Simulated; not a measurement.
**Wannier-function calculation, with input and output: BeGeSb2**

System: BeGeSb2 (4 atoms in the cell).
Method: DFT, PBE, plane waves, PAW, no spin polarisation.

The structure was built on a prototype by a generator; it need not be a known phase. The geometry comes from this level: r2SCAN. Figures and captions count atoms from 1; the log counts them from 0 in places.

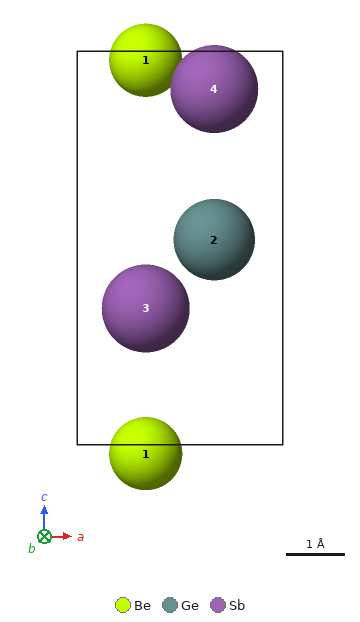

The structure as given in the input (spheres-only view of the cell of the calculation, along the b axis; atoms are numbered from 1 in the order of the input). An atom can appear more than once, as a periodic image.

Summary:

| quantity | value |
| --- | --- |
| outcome | converged |
| space group (tolerance 0.01 Å) | P3m1 (156) |
| electrons treated | 46 |
| free energy | −17356.3122 eV |
| total spread of the Wannier functions | 23.884 Å² |
| Fermi energy | 7.916 eV |
| band gap | none (metallic) |
| hardware | 4 threads of Arm Neoverse V2, 24 GiB of memory available, shared host |
| wall time | 22 s (CPU time 79 s) |
| peak memory | 0.7 GiB |

Notes:

Settings chosen away from the usual ones: windows.

Input file:
```yaml
crystal:
  lattice:
    - [4.1402637513, 0.0, 0.0]
    - [-2.0701318756, 3.585573587, 0.0]
    - [0.0, 0.0, 6.8599833381]
  atoms:
    - { symbol: Be, position: [0.3333333333, 0.6666666667, -0.0224464887] }
    - { symbol: Ge, position: [0.6666666667, 0.3333333333, 0.5215349369] }
    - { symbol: Sb, position: [0.3333333333, 0.6666666667, 0.3465829826] }
    - { symbol: Sb, position: [0.6666666667, 0.3333333333, 0.9043285692] }
kpoints:
  mp_grid: { grid: [6, 6, 4] }
  band_path:
    path:
      - [[0.0, 0.0, 0.0], [0.5, 1.391175260643e-16, 6.211466215675e-19], [0.3333333333333, 0.3333333333333, 6.903780755384e-19], [0.0, 0.0, 0.0], [2.552561802964e-35, -1.626009780481e-35, 0.5], [0.5, 1.391364468519e-16, 0.5], [0.3333333333333, 0.3333333333333, 0.5], [2.552561802964e-35, -1.626009780481e-35, 0.5]]
      - [[0.5, 1.391364468519e-16, 0.5], [0.5, 1.391175260643e-16, 6.211466215675e-19]]
      - [[0.3333333333333, 0.3333333333333, 0.5], [0.3333333333333, 0.3333333333333, 6.903780755384e-19]]
    npoints: 10
hamiltonian:
  xc: pbe
scf:
  occupations: { method: fermi_dirac, width: 0.02 }
  n_extra_bands: 12
output:
  forces: false
  stress: false
  eigenvalues: true
  wannier:
    kmesh: [6, 6, 4]
    projections:
      - { species: Sb, l: s, shell: 5 }
      - { species: Sb, l: p, shell: 5 }
      - { species: Ge, l: s, shell: 4 }
      - { species: Ge, l: p, shell: 4 }
    minimise: true
    write_hr: true
    conv_tol: 1.0e-08
    max_iter: 1000
    disentanglement: { window: [-18.71, 27.52], frozen_window: [5.09, 9.11] }
  write_density: true
  write_potential: true
  elf: true
  volumetric_format: npy
```

File wannier.win:
```
! dft wannier90 interface
! projections by site (counted from 0) and shell: 2 5S, 3 5S, 2 5P, 3 5P, 1 4S, 1 4P
! states of the run's bands (counted from 1): 1-10, 16-53
num_bands = 48
num_wann  = 12
num_iter  = 2000
conv_tol = 1e-8
conv_window = 5
dis_win_min = -18.71
dis_win_max = 27.52
dis_froz_min = 5.09
dis_froz_max = 9.11
dis_num_iter = 10000
guiding_centres = true
write_hr = true

begin unit_cell_cart
Ang
        4.140263751303662   -2.886749753246559e-11                      0.0
       -2.070131875626831       3.5855735870112624                      0.0
                      0.0                      0.0             6.8599833381
end unit_cell_cart

begin atoms_frac
Be       0.33333333333333326       0.6666666666666666            -0.0224464887
Ge        0.6666666666666666       0.3333333333333333             0.5215349369
Sb       0.33333333333333326       0.6666666666666666             0.3465829826
Sb        0.6666666666666666       0.3333333333333333             0.9043285692
end atoms_frac

mp_grid = 6 6 4
```

Launch command:
```bash
dft run input.yaml --threads 4 --pin off --max-ram 3686MiB --backend cpu --events-out ev --progress --plain --runs-dir out
```

Output:
```
scf.n_extra_bands = 12 over 23 filled bands (N_el = 46.0): the run solves 35 bands
Engine: dft, aarch64-unknown-linux-gnu
Pseudopotentials: kind: paw
Pseudopotential: Be, paw, valence charge 2, recommended cutoff 420 eV (normal), Be.paw
Pseudopotential: Ge, paw, valence charge 14, recommended cutoff 420 eV (normal), Ge.paw
Pseudopotential: Sb, paw, valence charge 15, recommended cutoff 420 eV (normal), Sb.paw
Functional definition: PBE
  parameter kappa = 0.804
  parameter beta = 0.06672455060314922
  exchange = pbe_x(kappa = kappa, mu = beta*pi^2/3)
  correlation = pbe_c(beta = beta)
Crystal: 4 atoms, lattice volume = 101.838 Å³
Basis set: ecut = 420 eV, 1967 PW (Γ)
Bands: 35, of which v1, the nominal top of the filled ones, is band 23 counted from 1 (22 counted from 0)
Symmetry: 6 space group operations
Space group: P3m1 (ITA 156), of the structure as read, at distance tolerance 4.7e-5 Å
k-points: 24 of 144 (time reversal used)
Non-local potential: Be, projectors of the file, l = 0: 2, l = 1: 2, l = 2: 1
Non-local potential: Ge, projectors of the file, l = 0: 2, l = 1: 2, l = 2: 3, l = 3: 1
Non-local potential: Sb, projectors of the file, l = 0: 2, l = 1: 2, l = 2: 2, l = 3: 2
PAW form: soft (Blöchl's): semilocal exchange-correlation on the pseudo side does not see the compensation charge
PAW one-centre angular grid: Be, 110 points (default); XC on 64 Gauss nodes
PAW one-centre angular grid: Ge, 590 points (default); XC on 64 Gauss nodes
PAW one-centre angular grid: Sb, 590 points (default); XC on 64 Gauss nodes
Initial density: superposition of atomic densities (neutral atoms: chi_scale 0, normalization atom), corrected by the library's trained network
Initial wavefunctions: pseudopotential atomic-orbital guess
Functional: x = pbe(κ = 0.804, μ = 0.2195149727645171), c = pbe(β = 0.06672455060314922)
SCF iter   1: F=—  HF=-17356.327614 eV  |F-HF|=—  |Δ(HF+E_count)|=         —  Δρ=2.77e-3  dr2=5.61e-2  ethr=1.77e-3  ⟨swp⟩=7.5  Hψ=4242  notcnv=0  defer=39
preconditioner: auto → LDOS  [metal: Δε(μ)=0.010 eV  Ē_g=10.789 eV  σ=0.020 eV  W_gap=0.12  n_scr=22 (ndim 8)  ℏωp=14.7 eV  f_vac=0.033  D(μ)=1.72/eV (n_scr^D=2)  β→1.0]
SCF iter   2: F=—  HF=-17356.314528 eV  |F-HF|=—  |Δ(HF+E_count)|=   1.31e-2  Δρ=1.56e-3  dr2=8.80e-3  ethr=1.22e-4  ⟨swp⟩=2.5  Hψ=1208  notcnv=0  defer=147
SCF iter   3: F=—  HF=-17356.314540 eV  |F-HF|=—  |Δ(HF+E_count)|=   1.19e-5  Δρ=1.65e-3  dr2=8.69e-3  ethr=1.91e-5  ⟨swp⟩=3.0  Hψ=1342  notcnv=0  defer=147
SCF iter   4: F=—  HF=-17356.312254 eV  |F-HF|=—  |Δ(HF+E_count)|=   2.29e-3  Δρ=3.03e-4  dr2=2.30e-4  ethr=1.89e-5  ⟨swp⟩=2.1  Hψ=1278  notcnv=0  defer=147
SCF iter   5: F=—  HF=-17356.312203 eV  |F-HF|=—  |Δ(HF+E_count)|=   5.12e-5  Δρ=7.59e-5  dr2=1.08e-5  ethr=5.00e-7  ⟨swp⟩=2.1  Hψ=1165  notcnv=0  defer=147
SCF iter   6: F=—  HF=-17356.312203 eV  |F-HF|=—  |Δ(HF+E_count)|=   5.91e-7  Δρ=2.05e-5  dr2=5.63e-7  ethr=2.36e-8  ⟨swp⟩=2.0  Hψ=855  notcnv=0  defer=147
SCF iter   7: F=-17356.312204 eV  HF=-17356.312204 eV  |F-HF|=2.86e-8  |Δ(HF+E_count)|=   3.03e-7  Δρ=7.57e-6  dr2=7.05e-8  ethr=2.17e-10  ⟨swp⟩=9.7  Hψ=3878  notcnv=0
SCF 1 converged in 7 iterations: F = -17356.312204 eV  dr2 = 7.05e-8
  greatest PAW one-centre occupation: 0.998 electrons in one spin orbital (limit 2), on the Ge atom at site 1 (counted from 0), in its partial waves of l = 2
```

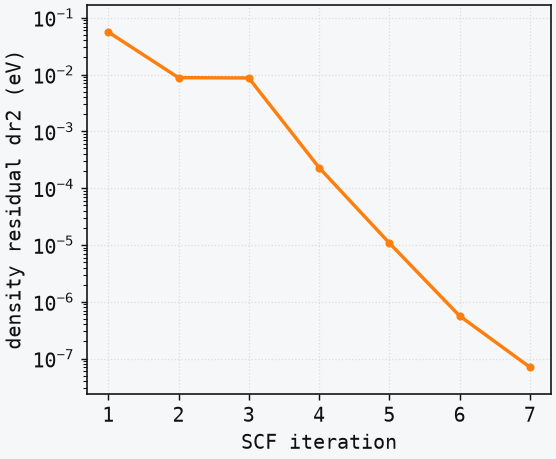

Convergence of the self-consistent field: density residual dr2 against the SCF iteration. The residual falls at every step.

```
NSCF: frozen V_eff on 93 k-points
NSCF: frozen V_eff on 26 k-points
the Wannier pass solved 26 of the 144 points of its mesh, and has the states at the others by symmetry: states obtained by the crystal's operations at points that were solved too leave a residual of 2.46e-13 eV (read by the count's bands and the next), within 5.56e-6 eV
NSCF: frozen V_eff on 26 k-points
the Wannier pass solved 26 of the 144 points of its mesh, and has the states at the others by symmetry: states obtained by the crystal's operations at points that were solved too leave a residual of 3.01e-13 eV (read by the count's bands and the next), within 5.56e-6 eV
NSCF: frozen V_eff on 26 k-points
the Wannier pass solved 26 of the 144 points of its mesh, and has the states at the others by symmetry: states obtained by the crystal's operations at points that were solved too leave a residual of 6.15e-13 eV (read by the count's bands and the next), within 5.56e-6 eV
SCF converged after 7 iterations
Free energy (F): -17356.312204 eV
Harris-Foulkes:  -17356.312204 eV  (|F-HF|=2.86e-8)
Internal energy: -17356.311151 eV  (E = F + TS)
E sigma→0 (E₀):  -17356.311677 eV
Entropy (-TS):   -0.001053 eV (-0.263 meV/atom)
Fermi energy:    7.915993 eV
--- Per-component energies (eV) ---
  E_band       = -544.412753
  E_kinetic    = 544.234731
  E_local      = -6263.283973  (includes V_loc(G=0)·N_el)
  E_nonlocal   = 1148.844837
  E_hartree    = 2804.192981
  E_xc         = -370.710587
  E_vxc        = -275.999875  (∫ρ·V_xc dr)
  E_paw        = -11232.010083  (= ΣΔE_a)
  E_vpaw       = -1306.594047  (= ΣTr[D̂ρ^β])
  E_aug_tail   = 0.000310  (compensation charges beyond the density's cutoff)
  E_ewald      = -3987.579366
  E_smearing   = -0.001053  (= −TS)
  E_closure    = 0.000000  (closes the sum)
  Σ components = -17356.312204   (vs F -17356.312204, Δ=0.00e0)
--- Band table (eV; the first three rows and the last of 24) ---
  k-point 0: bands = ["-21.4040", "-21.4040", "-21.3384", "-21.3384", "-21.3300", "-20.5800", "-20.5041", "-20.5041", "-20.3724", "-20.3724", "-17.0860", "-17.0860", "-17.0642", "-17.0587", "-17.0587", "-4.3940", "-1.7339", "0.7398", "6.4531", "6.4531", "7.1432", "7.7899", "8.3191", "8.3191", "9.9180", "9.9180", "10.4170", "11.3221", "12.7457", "12.7457", "13.8074", "14.8485", "14.8485", "15.3706", "16.7988"]
  k-point 1: bands = ["-21.4040", "-21.4040", "-21.3384", "-21.3384", "-21.3301", "-20.5799", "-20.5041", "-20.5041", "-20.3724", "-20.3724", "-17.0860", "-17.0860", "-17.0643", "-17.0587", "-17.0587", "-4.3115", "-2.1396", "1.5296", "5.6857", "6.5616", "6.5616", "8.0092", "8.0092", "8.2756", "10.1955", "10.1955", "10.7251", "11.6732", "12.4527", "12.4527", "14.1245", "15.3149", "15.3149", "15.5101", "16.2096"]
  k-point 2: bands = ["-21.4040", "-21.4040", "-21.3384", "-21.3384", "-21.3300", "-20.5799", "-20.5041", "-20.5041", "-20.3723", "-20.3723", "-17.0860", "-17.0860", "-17.0643", "-17.0587", "-17.0587", "-4.2118", "-2.4739", "2.6203", "4.3123", "6.7105", "6.7105", "7.7039", "7.7039", "8.4349", "10.4600", "10.4600", "10.4921", "12.1547", "12.1547", "12.9324", "14.4095", "14.4635", "15.8534", "16.1639", "16.1639"]
  k-point 23: bands = ["-21.3995", "-21.3990", "-21.3396", "-21.3394", "-21.3254", "-20.5755", "-20.5060", "-20.5060", "-20.3672", "-20.3660", "-17.0909", "-17.0822", "-17.0620", "-17.0618", "-17.0607", "-1.7454", "-1.7008", "-0.3006", "3.1832", "3.5063", "4.6093", "5.7365", "6.5381", "8.3185", "10.0524", "10.8508", "12.8246", "13.1714", "13.4067", "14.5778", "14.7357", "15.4311", "15.5428", "18.4579", "18.7193"]
Wannier search: line search 1 of at most 1000: gauge-dependent spread (as the search counts it) 10.0541676 Å², largest recent change 3.2e0 Å² and fall left 3.4e-2 Å² against conv_tol 1.0e-8 Å², 0 stops escaped
WARN: [file] by an estimate from the overlaps, the levels of the selected subspace lie 0.021 eV from the frozen bands on average, midway between mesh points. Up to 0.02 eV counts as a good interpolation. More projections, another frozen window or a finer output.wannier.kmesh can bring them closer
```

File rho_z.tsv:
```
# z_ang	rho[e/angstrom^3]
# format = dft-planar-average/11
# lattice	4.140263751	-0.000000000	0.000000000
# lattice	-2.070131876	3.585573587	0.000000000
# lattice	0.000000000	0.000000000	6.859983338
# sites	4
# site	4	0.000000000	2.390382391	-0.153982538
# site	32	2.070131876	1.195191196	3.577720977
# site	51	0.000000000	2.390382391	2.377553486
# site	51	2.070131876	1.195191196	6.203678917
0.000000	3.019096e-1
0.142916	2.250702e-1
0.285833	1.749570e-1
0.428749	1.395791e-1
0.571665	1.146724e-1
0.714582	9.870892e-2
0.857498	9.037465e-2
1.000414	8.917725e-2
1.143331	9.489344e-2
1.286247	1.082082e-1
1.429163	1.306341e-1
1.572080	1.667908e-1
1.714996	2.306687e-1
1.857912	3.495539e-1
2.000828	5.466529e-1
2.143745	7.953525e-1
2.286661	9.969172e-1
2.429577	1.041228e0
2.572494	9.114052e-1
2.715410	7.010838e-1
2.858326	5.278941e-1
3.001243	4.533145e-1
3.144159	5.097442e-1
3.287075	7.490209e-1
3.429992	1.126942e0
3.572908	1.328891e0
3.715824	1.101821e0
3.858741	6.710387e-1
4.001657	3.599174e-1
4.144573	2.125877e-1
4.287490	1.488848e-1
4.430406	1.176147e-1
4.573322	1.014407e-1
4.716239	9.341025e-2
4.859155	9.256770e-2
5.002071	9.877192e-2
5.144988	1.135750e-1
5.287904	1.397945e-1
5.430820	1.848959e-1
5.573736	2.662707e-1
5.716653	4.115668e-1
5.859569	6.342237e-1
6.002485	8.879938e-1
6.145402	1.059899e0
6.288318	1.050506e0
6.431234	8.708781e-1
6.574151	6.299166e-1
6.717067	4.302825e-1
```

File v_z.tsv:
```
# z_ang	v_es[eV]	v_tot[eV]
# format = dft-planar-average/11
# xc	pbe
# density_cutoff_ev	1680
# datasets	Be=:simpson_from_first_knot:soft	Ge=:simpson_from_first_knot:soft	Sb=:simpson_from_first_knot:soft
# lattice	4.140263751	-0.000000000	0.000000000
# lattice	-2.070131876	3.585573587	0.000000000
# lattice	0.000000000	0.000000000	6.859983338
# sites	4
# site	4	0.000000000	2.390382391	-0.153982538
# site	32	2.070131876	1.195191196	3.577720977
# site	51	0.000000000	2.390382391	2.377553486
# site	51	2.070131876	1.195191196	6.203678917
0.000000	1.454622e0	-8.758301e0
0.142916	3.325002e0	-6.145645e0
0.285833	5.443900e0	-3.282574e0
0.428749	7.369847e0	-7.747634e-1
0.571665	8.730595e0	1.056733e0
0.714582	9.527168e0	2.265135e0
0.857498	9.956814e0	2.975857e0
1.000414	1.005210e1	3.228529e0
1.143331	9.814872e0	2.977942e0
1.286247	9.183718e0	2.166337e0
1.429163	8.103739e0	7.842565e-1
1.572080	6.716237e0	-9.969629e-1
1.714996	5.301060e0	-2.964037e0
1.857912	4.068697e0	-4.877425e0
2.000828	3.102455e0	-6.535435e0
2.143745	2.392397e0	-7.858952e0
2.286661	1.892498e0	-8.836053e0
2.429577	1.534595e0	-9.521836e0
2.572494	1.244496e0	-9.984031e0
2.715410	8.751131e-1	-1.039476e1
2.858326	4.326266e-1	-1.075046e1
3.001243	1.894912e-1	-1.086789e1
3.144159	2.885905e-1	-1.066345e1
3.287075	6.506797e-1	-1.015913e1
3.429992	1.127615e0	-9.439302e0
3.572908	1.664005e0	-8.563349e0
3.715824	2.364401e0	-7.422529e0
3.858741	3.324862e0	-5.909213e0
4.001657	4.510239e0	-4.071294e0
4.144573	5.857841e0	-2.044109e0
4.287490	7.297992e0	-3.167697e-2
4.430406	8.636719e0	1.714286e0
4.573322	9.566330e0	2.845092e0
4.716239	1.003345e1	3.373226e0
4.859155	1.014299e1	3.475927e0
5.002071	9.902079e0	3.086215e0
5.144988	9.241950e0	2.096489e0
5.287904	8.138391e0	4.979831e-1
5.430820	6.778404e0	-1.512248e0
5.573736	5.422973e0	-3.627098e0
5.716653	4.225971e0	-5.610994e0
5.859569	3.215589e0	-7.322646e0
6.002485	2.324465e0	-8.739806e0
6.145402	1.388595e0	-9.991722e0
6.288318	4.844592e-1	-1.105910e1
6.431234	-1.541725e-1	-1.170740e1
6.574151	-3.201245e-1	-1.164421e1
6.717067	1.896847e-1	-1.066791e1
```

File wannier.spreads.toml:
```
omega_i_ang2 = 19.925227118339222
omega_d_ang2 = 0.03438238248905094
omega_od_ang2 = 3.924119032973058
omega_total_ang2 = 23.88372853380133
least_projectability = 0.7273653282303791
b_vectors_match_mmn = true
n_iter = 46
converged = true
rejected_fitted_steps = 0
dis_converged = true
dis_n_iter = 451
dis_n_moved = 0
dis_level_miss = 0.02101518336475343

[[wannier]]
r = [2.070131860065232, 1.1951911972306861, 2.9125209452259253]
spread = 1.6925585077957237

[[wannier]]
r = [2.6338279820081287, 0.8697411227601645, 3.796977489319641]
spread = 1.7329172330797178

[[wannier]]
r = [1.506435802500662, 0.8697410930533129, 3.7969775082265675]
spread = 1.73291724404773

[[wannier]]
r = [2.070131858103569, 1.8460913700584032, 3.7969774981353837]
spread = 1.7329172482836874

[[wannier]]
r = [1.1081991616538875, 1.750563306472041, 6.272963187788591]
spread = 1.9036683117154354

[[wannier]]
r = [3.0320645877587915, 1.7505633035833956, 6.272963178106609]
spread = 1.903668337685822

[[wannier]]
r = [2.070131877041576, 0.08444697745110308, 6.272963171339951]
spread = 1.9036683386155886

[[wannier]]
r = [0.00000004292538650655942, 1.7354015857314196, 2.4672875876655858]
spread = 2.0827843098655663

[[wannier]]
r = [0.5672299883789742, 2.7178726887639506, 2.467287765649078]
spread = 2.0827843253208744

[[wannier]]
r = [-0.5672298204569071, 2.7178726598433163, 2.467288132471125]
spread = 2.0827843612467305

[[wannier]]
r = [-0.00000020475736924555533, 2.3903826239099053, 1.4216025744873237]
spread = 2.1660639063538767

[[wannier]]
r = [2.0701318767955352, 1.1951911943806695, 6.464026692182704]
spread = 2.866996409790829

[[curvature_check]]
after_line_search = 24
omega_tilde_before_ang2 = 6.057924641399322
krylov_steps = 45
lowest_ritz_value_ang2 = -4.427084266717795
residual_ang2 = 6.1579094144050105e-18
settled = true
first_negative_step = 3
curvature_along_ang2 = -4.246084756331804
angle_rad = 0.778133396426183
omega_tilde_after_ang2 = 5.00529495337711
outcome = "escaped"

[[curvature_check]]
after_line_search = 46
omega_tilde_before_ang2 = 3.958501415462109
krylov_steps = 37
lowest_ritz_value_ang2 = 0.4676999617931751
residual_ang2 = 5.872603057014226e-9
settled = true
outcome = "no-negative-curvature"
```

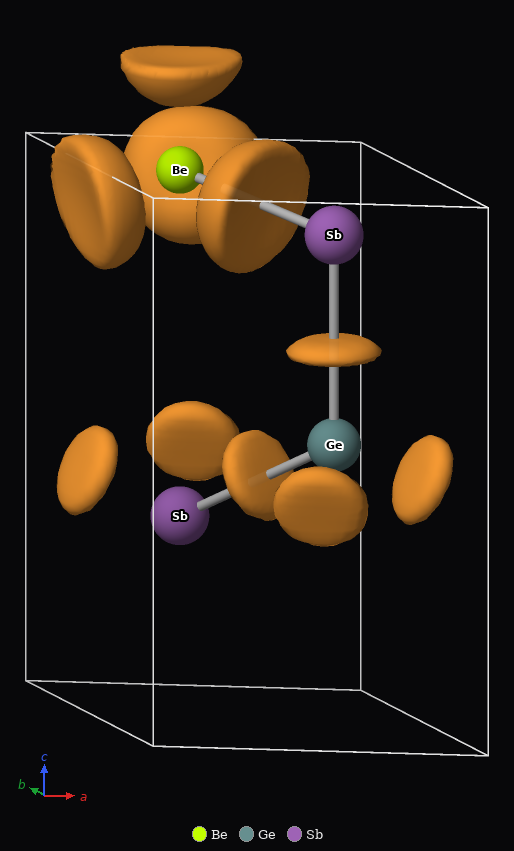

Isosurface of the electron localisation function at 0.65 (orange), seen slightly off an axis. Core shells and regions of very low density are left out. Sticks mark near contacts. The outline is the cell set on symmetry axes. The ELF exceeds this value in four regions between bonded Be–Sb atoms (shared pairs) and four regions between bonded Ge–Sb atoms (shared pairs), counted in one cell of 4 atoms. Profiles from the grid: Be–Sb (2.44 Å): the ELF peaks at about 0.90 between the atoms, which marks a shared electron pair. Ge–Sb (2.63 Å): the ELF peaks at about 0.75 between the atoms, as expected for localised, shared-pair bonding. Core electrons are frozen (PAW), so the fields are smoothed inside the atomic spheres.

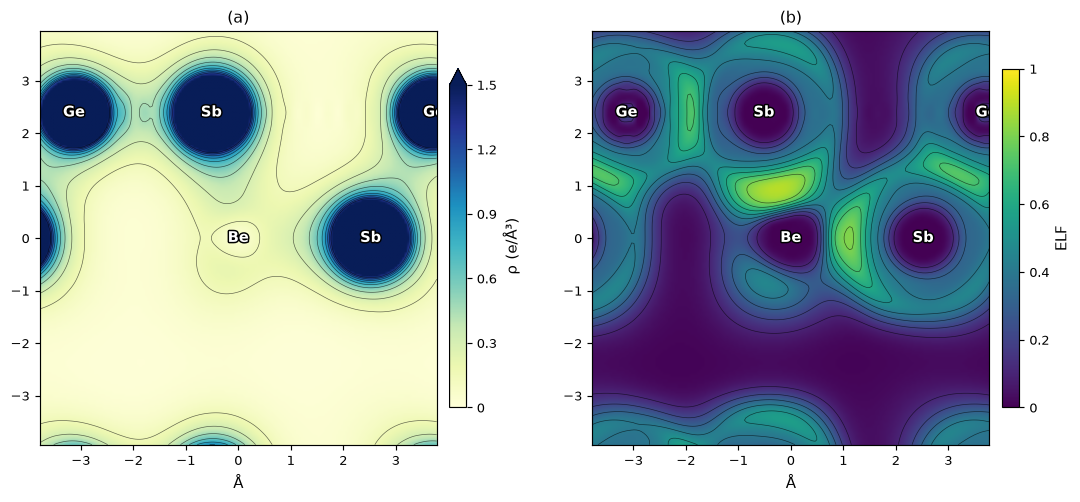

(a) valence electron density; (b) ELF on the (110) plane of the conventional cell. The section cuts through Be, Ge and Sb sites. Be–Sb (2.44 Å): the density is about 0.47 e/Å³ at the midpoint; the ELF peaks at about 0.90 between the atoms, which marks localised, shared-pair bonding. Ge–Sb (2.63 Å): the density is about 0.48 e/Å³ at the midpoint, with its minimum of 0.42 e/Å³ about 1.1 Å from Ge; the ELF peaks at about 0.75 between the atoms, as expected for localised, shared-pair bonding. Ge–Sb (2.67 Å): ρ at the midpoint is about 0.43 e/Å³; the ELF peaks at about 0.75 between the atoms, as expected for localised, shared-pair bonding. Away from the nuclei the density in this plane falls to 0.01 e/Å³ at its lowest.
